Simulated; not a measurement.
C₄H₄CoN₄O₂ (charge −1, triplet)

The calculation's input:

```
crystal:
  periodic: [false, false, false]
  atoms:
    - {symbol: Co, position_ang: [-0.003878, -0.000011, -0.002561]}
    - {symbol: O, position_ang: [-0.024035, 0.143439, 2.303943]}
    - {symbol: H, position_ang: [-1.003554, 0.067121, 2.292318]}
    - {symbol: H, position_ang: [0.115052, 1.113707, 2.236725]}
    - {symbol: O, position_ang: [0.032128, -0.145128, -2.310267]}
    - {symbol: H, position_ang: [-0.105291, -1.115582, -2.238166]}
    - {symbol: H, position_ang: [1.011290, -0.064005, -2.291157]}
    - {symbol: C, position_ang: [1.909927, -0.035385, -0.215465]}
    - {symbol: N, position_ang: [3.056364, -0.066460, -0.496867]}
    - {symbol: C, position_ang: [-1.916290, 0.035392, 0.222393]}
    - {symbol: N, position_ang: [-3.058518, 0.066077, 0.520656]}
    - {symbol: C, position_ang: [0.097073, 1.919211, 0.121901]}
    - {symbol: N, position_ang: [0.156193, 3.075303, 0.355293]}
    - {symbol: C, position_ang: [-0.104635, -1.919184, -0.130362]}
    - {symbol: N, position_ang: [-0.161819, -3.074487, -0.368376]}
basis:
  gaussian: {orbitals: def2-TZVPD, initial_orbitals: start.molden}
total_charge: -1
magnetization: {spin_polarized: true, initial_magnetization: 2}
hamiltonian: {xc: pbe, dispersion: d4}
scf: {omitted_lower_state_checks: [starts]}
output: {orbitals: {seedname: orbitals}}
```

Run with:

```sh
dft run in.yaml --threads 4 --pin off --events-out ev --progress --plain --max-ram 9574MiB
```

Geometry: PBE-D4/def2-SVP.

These are results of UKS PBE-D4/def2-TZVPD, not measurements.

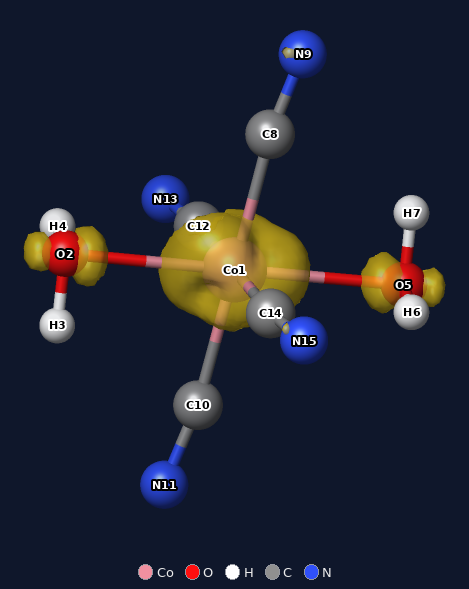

Figure 1. Isosurfaces of the spin density at +0.08 (yellow) and −0.08 e/Å³ (cyan), seen at a tilt.

Question: Which atoms carry the spin?

Answer: The unpaired spin (2 electrons) lies mostly on Co1 (about 1.7), O2 (about 0.1) and O5 (about 0.1), in electrons by Hirshfeld's partition. Only one sign reaches the isovalue.

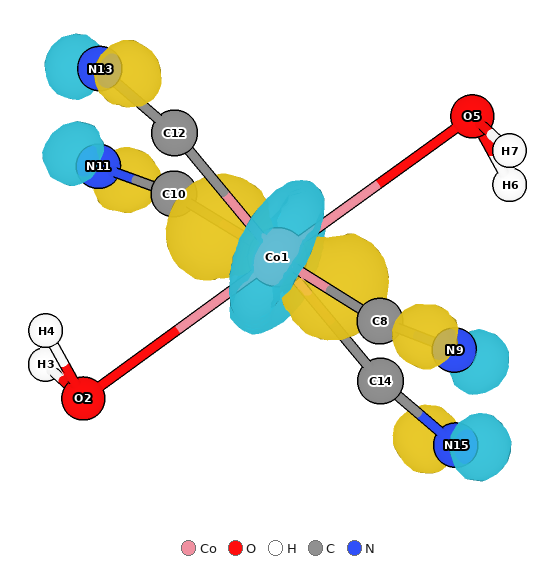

Figure 2. The HOMO (β) at ±0.2 Å⁻³ᐟ² (yellow and cyan are the two phases), seen from one side.

Question: What is the character of this orbital?

Answer: By Hirshfeld shares it lies mainly on Co1 (about 70 %); it is gerade (even under inversion). Its energy is −3.30 eV.

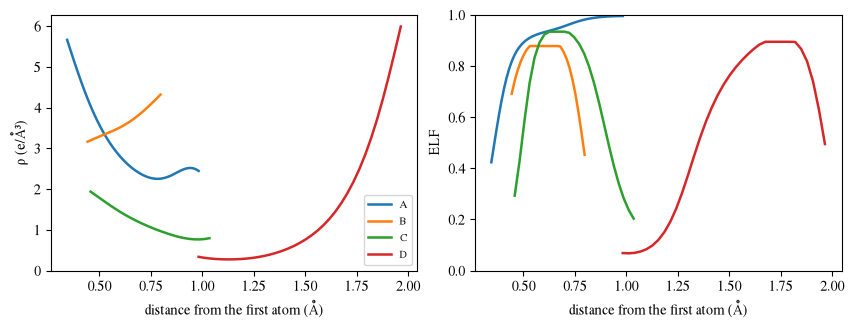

Figure 3. Electron density and ELF along straight lines between neighbouring atoms. The curves leave out the atomic cores.

Question: Which curve belongs to which contact (Co–O, C–Co, C–N and O–H)? The first atom named is at distance zero.

Answer: Curve A: O–H (0.98 Å): ρ is about 3.7 e/Å³ halfway; the ELF climbs to about 1 towards the hydrogen, as it does in any bond to H (a covalent bond by its length). Curve B: C–N (1.18 Å): the density is about 3.5 e/Å³ at the midpoint; the ELF peaks at about 0.90 between the atoms: a short, multiple covalent bond. Curve C: C–Co (1.93 Å): ρ at the midpoint is about 0.77 e/Å³; the ELF peaks at about 0.95 in the valence shell of C, 0.6 Å from its nucleus, and is about 0.35 at the midpoint. Curve D: Co–O (2.31 Å): ρ is about 0.28 e/Å³ halfway; the ELF peaks at about 0.90 in the valence shell of O, 0.6 Å from its nucleus, and is about 0.10 at the midpoint.

Timing: the PBE-D4/def2-TZVPD single point behind this (15 atoms in its input) needed 64 s (wall time) on 4 threads of AMD EPYC 7R43. The host was shared with other jobs. The program was a development build.
